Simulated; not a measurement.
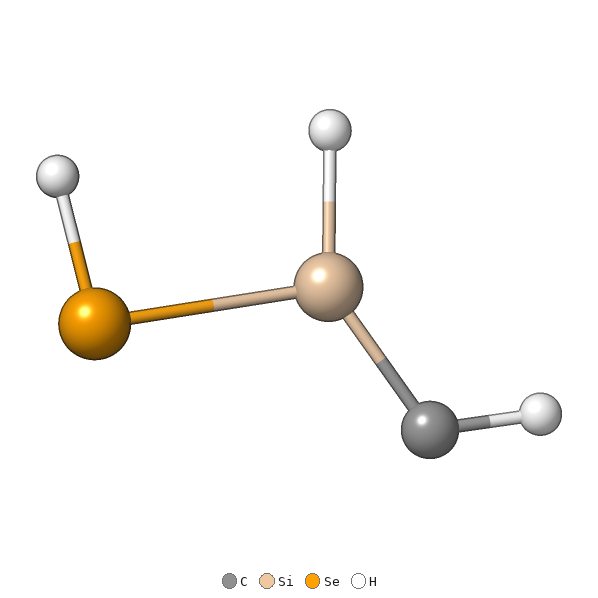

The picture comes from a calculation with the program.

Ball-and-stick drawing of a structure. Every bond is drawn as one stick, whatever its order.

State: charge −1, singlet.

Q: Give the formula.

A: CH₃SeSi⁻, 6 atoms: 1 carbon, 3 hydrogen, 1 selenium and 1 silicon.

Q: Count the bonded pairs by element.

A: 1 C–Si, 1 Se–H, 1 Se–Si, 1 Si–H, 1 C–H. Sticks follow a distance rule.

Run time: the PBE0-D4/def2-TZVPD run behind this (6 atoms in its input) took 14 s of wall time on 2 threads of AMD EPYC 9R45. The host was shared, and the program was a development build.
